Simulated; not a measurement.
A series of calculations on CH7GeN

## 1. Relaxation

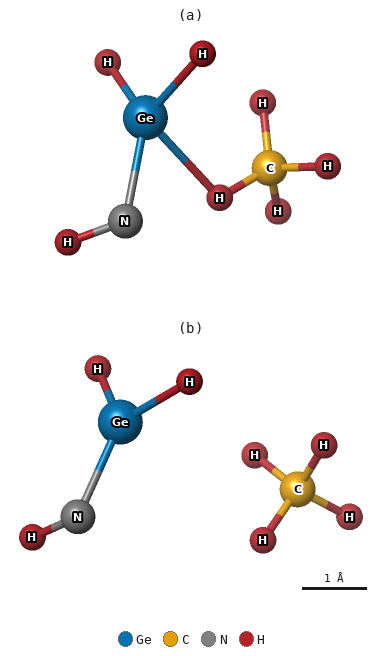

The structure of CH7GeN (started from a transition state, displaced along its imaginary mode) before (top) and after (bottom) a relaxation, at one scale.

The picture is a ball-and-stick view, seen at a tilt.

The calculation used RKS PBE0-D4/def2-TZVP.

Input file:
```yaml
crystal:
  periodic: [false, false, false]
  atoms:
    - {symbol: Ge, position_ang: [-1.128699, -0.191802, -0.295057]}
    - {symbol: C, position_ang: [1.150001, 0.485358, -0.004890]}
    - {symbol: N, position_ang: [-1.091339, -0.823223, 1.304467]}
    - {symbol: H, position_ang: [0.527711, -0.097320, 0.534265]}
    - {symbol: H, position_ang: [-0.954090, -0.897273, -1.691147]}
    - {symbol: H, position_ang: [-1.534552, 1.303706, -0.632992]}
    - {symbol: H, position_ang: [1.052618, 0.567005, -1.124053]}
    - {symbol: H, position_ang: [2.058555, -0.069756, 0.169132]}
    - {symbol: H, position_ang: [1.232513, 1.525289, 0.392495]}
    - {symbol: H, position_ang: [-1.312718, -1.801884, 1.347980]}
basis:
  gaussian: {orbitals: def2-TZVP}
hamiltonian: {xc: pbe0, dispersion: d4}
relax: {f_tol: 0.005, max_steps: 200}
```

Run as
```bash
dft run in.yaml --threads 4 --pin off --events-out ev --progress --plain --max-ram 9574MiB
```

Question: Describe what moved and what it gained.

Answer: The largest move after the best rigid fit is that of H8, 1.13 Å. By element the largest moves are H 1.13 Å, N 0.91 Å, C 0.60 Å, Ge 0.59 Å. Among the contacts that change: Ge1–H4 1.855 → 3.243 Å, Ge1–C2 2.395 → 3.555 Å, C2–H4 1.009 → 1.090 Å, Ge1–H6 1.586 → 1.529 Å. Bonds break, among them: Ge1–H4 (1.85 → 3.24 Å). Among the angles between lasting bonds that change: H4–C2–H8 97.8° → 109.3°, H4–C2–H7 121.3° → 109.8°, H5–Ge1–H6 105.2° → 113.3°. Among other motions, groups turn about Ge1–N3 by about 30°. Over 36 accepted moves (42 points after the start) the energy falls by 130.4 kJ/mol. Largest force component: 3.6 eV/Å at the start, 0.0015 eV/Å at the end. The line search rejected the trial steps at points 8, 17, 18, 25, 28, 32 of the run, counted from 0. The forces were under the threshold at step 34 (counted from 0), but the run went on from there.

## 2. Relaxation

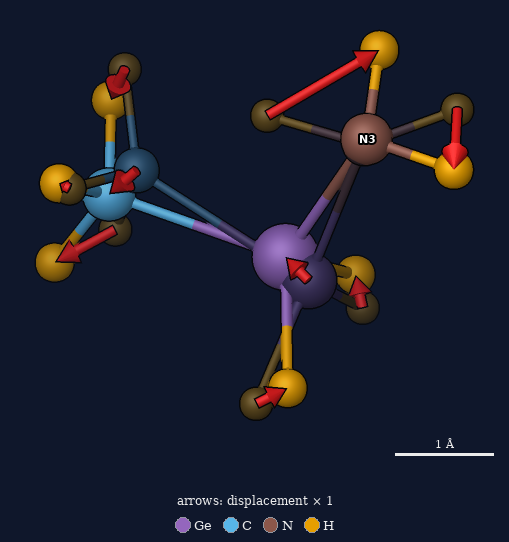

A relaxation of CH₇GeN (started from a transition state, displaced along its imaginary mode). The starting structure is drawn faded, the final one solid; red arrows show the displacements, at their true length. The two geometries are superimposed by the best rigid fit.

The picture is a ball-and-stick view, seen at a tilt.

Computed with an electronic-structure code, RKS PBE0-D4/def2-TZVP.

The input:
```yaml
crystal:
  periodic: [false, false, false]
  atoms:
    - {symbol: Ge, position_ang: [-0.934320, -0.037337, -0.430005]}
    - {symbol: C, position_ang: [1.067309, 0.525290, -0.106300]}
    - {symbol: N, position_ang: [-0.812691, -0.760726, 1.232310]}
    - {symbol: H, position_ang: [0.217143, -0.400217, 0.948754]}
    - {symbol: H, position_ang: [-0.993892, -0.908796, -1.704101]}
    - {symbol: H, position_ang: [-1.586153, 1.318664, -0.653420]}
    - {symbol: H, position_ang: [1.147489, 0.627951, -1.178921]}
    - {symbol: H, position_ang: [1.938914, -0.118063, 0.149871]}
    - {symbol: H, position_ang: [1.148831, 1.467527, 0.378856]}
    - {symbol: H, position_ang: [-1.192631, -1.714193, 1.363155]}
basis:
  gaussian: {orbitals: def2-TZVP}
hamiltonian: {xc: pbe0, dispersion: d4}
relax: {f_tol: 0.005, max_steps: 200}
```

Command:
```bash
dft run in.yaml --threads 4 --pin off --events-out ev --progress --plain --max-ram 9574MiB
```

Which element moves most?

Hydrogen: up to 1.33 Å, against 0.42 Å for carbon.

Describe the change and its energy.

H4 moves most after the best rigid fit: 1.33 Å. By element the largest moves are H 1.33 Å, C 0.42 Å, Ge 0.35 Å, N 0.06 Å. Among the contacts that change: C2–H4 1.641 → 3.303 Å, Ge1–C2 2.104 → 1.946 Å, N3–H4 1.127 → 1.011 Å, Ge1–N3 1.817 → 1.847 Å. Among the angles between lasting bonds that change: Ge1–N3–H4 72.8° → 113.8°, Ge1–C2–H7 86.7° → 110.7°, H4–N3–H10 131.4° → 107.8°. The energy falls by 2.637 eV in 15 accepted moves (18 points after the start). Largest force component: 2.6 eV/Å at the start, 0.002 eV/Å at the end. The line search rejected the trial steps at points 7, 10, 13 of the run, counted from 0. The run took 35 s on 4 threads of Arm Neoverse V1, with other jobs on the host.

## 3. Reaction

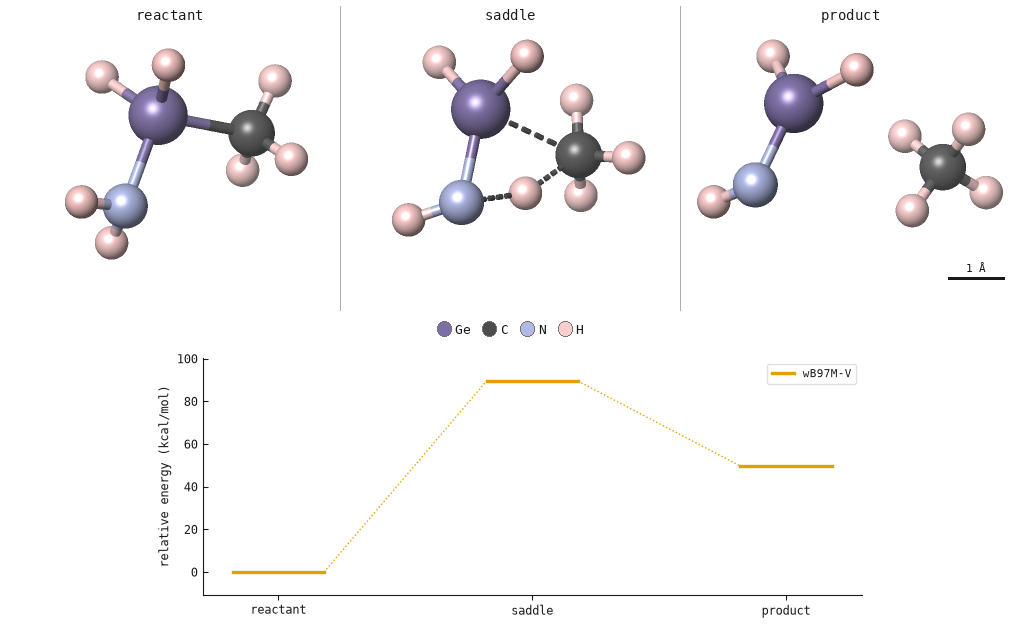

A reaction step of CH7GeN, with its energy diagram. The picture is a ball-and-stick view, seen at a tilt. Dashed sticks mark bonds that form or break.

Stationary points at PBE0-D4/def2-TZVP, single-point energies with wB97M-V (def2-TZVPP where no basis is named). The energies are electronic, without zero-point or thermal terms, and both ends are the minima reached downhill from the saddle, with any fragments still in contact.

Q: Describe the step and its energetics.

A: Counted by bonded pieces, the reactant holds CH₇GeN and the product holds CH₄ + GeH₃N. From the reactant over the saddle to the product, a bond forms: C–H (3.30 → 1.32 → 1.09 Å). Bonds break: C–Ge (1.95 → 2.25 → 3.56 Å), H–N (1.01 → 1.53 → 3.52 Å). The saddle has one imaginary mode, 1626i cm⁻¹. With wB97M-V the barrier is 89.6 kcal/mol from the reactant and 39.9 kcal/mol from the product, and the product lies 49.7 kcal/mol above the reactant.
